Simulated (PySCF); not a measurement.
## Excited-state calculation of C7H7NO

System: C7H7NO, SMILES C=CC=C=C=CC(N)=O.
Method: TDDFT CAM-B3LYP/def2-SVPD, vertical, gas phase, core orbitals frozen in the response (PySCF 2.14.0).

Some settings of this run were made unusual or wrong on purpose. The geometry comes from this level: GFN2-xTB.

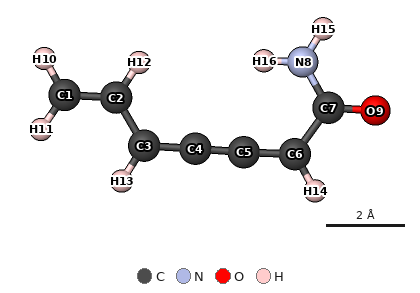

*The input geometry (ball-and-stick view, seen on its broad side; atoms are numbered from 1 in the order of the input).*

Bond lengths as drawn: C–C 1.25 to 1.48 Å, C–H 1.08 Å, C–N 1.36 Å, C–O 1.21 Å and H–N 1.00 to 1.01 Å.

Input file:
```
{"job": {"kind": "uv", "xc": "CAM-B3LYP", "basis": "def2-SVPD", "nstates": 3, "ntriplets": 5, "tda": false, "scf": {"guess": "random", "max_cycle": 86}}, "charge": 0, "multiplicity": 1}
C     -1.771437     2.783415    -1.864558
C     -1.059247     1.826659    -1.268517
C     -1.643245     0.618129    -0.755205
C     -0.945433    -0.337146    -0.158233
C     -0.301656    -1.250789     0.408150
C      0.416269    -2.188421     0.997092
C      1.879943    -2.101754     1.194648
N      2.452597    -0.972533     0.705155
O      2.518232    -2.970763     1.752262
H     -1.314194     3.681314    -2.241918
H     -2.837764     2.694514    -1.993032
H      0.011150     1.936486    -1.150299
H     -2.713884     0.496763    -0.871210
H     -0.047122    -3.088190     1.375169
H      3.445155    -0.845788     0.800660
H      1.903039    -0.272952     0.239385
```

The first line tells a small driver script what to run in PySCF; the rest is the geometry in Å.

Launch command:
```bash
OMP_NUM_THREADS=1 python <driver script> task.json out
```

The program's output:
```
start from random orthonormal orbitals
final grid: 138264 points
cycle   1  E = -312.2467129746  dE = -2.462e+02  |g| = 1.169e+01  |ddm| = 2.769e+04
cycle   2  E = -123.8470431370  dE =  1.884e+02  |g| = 2.078e+01  |ddm| = 1.249e+03
cycle   3  E = -282.2456224963  dE = -1.584e+02  |g| = 1.060e+01  |ddm| = 1.399e+03
cycle   4  E = -293.7307031544  dE = -1.149e+01  |g| = 1.171e+01  |ddm| = 9.197e+02
cycle   5  E = -370.9292542663  dE = -7.720e+01  |g| = 6.528e+00  |ddm| = 1.570e+02
cycle   6  E = -372.0322131643  dE = -1.103e+00  |g| = 7.615e+00  |ddm| = 1.158e+02
cycle   7  E = -393.7033930204  dE = -2.167e+01  |g| = 3.470e+00  |ddm| = 8.107e+01
cycle   8  E = -397.5793391990  dE = -3.876e+00  |g| = 3.151e+00  |ddm| = 1.442e+01
cycle   9  E = -400.1963120365  dE = -2.617e+00  |g| = 7.679e-01  |ddm| = 1.324e+01
cycle  10  E = -400.3270686590  dE = -1.308e-01  |g| = 3.352e-01  |ddm| = 2.811e+00
cycle  11  E = -400.3584217962  dE = -3.135e-02  |g| = 1.370e-01  |ddm| = 1.009e+00
cycle  12  E = -400.3642287747  dE = -5.807e-03  |g| = 6.120e-02  |ddm| = 4.040e-01
cycle  13  E = -400.3650966769  dE = -8.679e-04  |g| = 3.028e-02  |ddm| = 1.490e-01
cycle  14  E = -400.3653556014  dE = -2.589e-04  |g| = 8.396e-03  |ddm| = 1.215e-01
cycle  15  E = -400.3653807963  dE = -2.519e-05  |g| = 4.118e-03  |ddm| = 5.010e-02
cycle  16  E = -400.3653854133  dE = -4.617e-06  |g| = 1.839e-03  |ddm| = 2.262e-02
cycle  17  E = -400.3653867059  dE = -1.293e-06  |g| = 4.813e-04  |ddm| = 1.522e-02
cycle  18  E = -400.3653867818  dE = -7.590e-08  |g| = 2.100e-04  |ddm| = 2.416e-03
cycle  19  E = -400.3653867940  dE = -1.222e-08  |g| = 5.132e-05  |ddm| = 7.369e-04
cycle  20  E = -400.3653867951  dE = -1.091e-09  |g| = 2.091e-05  |ddm| = 3.459e-04
cycle  21  E = -400.3653867952  dE = -1.089e-10  |g| = 9.951e-06  |ddm| = 7.617e-05
converged SCF energy = -400.3653867952

Static polarisability (au): isotropic 125.730, principal 56.166 81.177 239.847

Singlet excitations
state   eV       nm        f      main configurations
  1   3.7082    334.4   0.00011   H-1->L 0.80, H-3->L 0.16
  2   4.2641    290.8   0.94551   H->L 0.96
  3   4.6395    267.2   0.00022   H-3->L 0.77, H-1->L 0.11

Triplet excitations (Tamm-Dancoff, eV): 2.0213 3.4379 4.0852 4.2610 4.3246
```

What the run reported:

```csv
quantity,value
outcome,converged
total energy,−400.365387 hartree
HOMO,−8.00 eV
LUMO,−1.77 eV
dipole moment,5.49 D
mean polarisability,125.73 a.u.
lowest singlet excitation,3.71 eV
hardware,"1 CPU thread, shared host"
wall time,2.2 min
peak memory,1.2 GiB
```

Diagnosis:

Some settings of this run were drawn to be unusual or wrong. It converged; results that depend on the unusual settings are not reference values.

Hardware: one thread of Intel Xeon at 2.7 GHz. The machine was shared with other jobs.
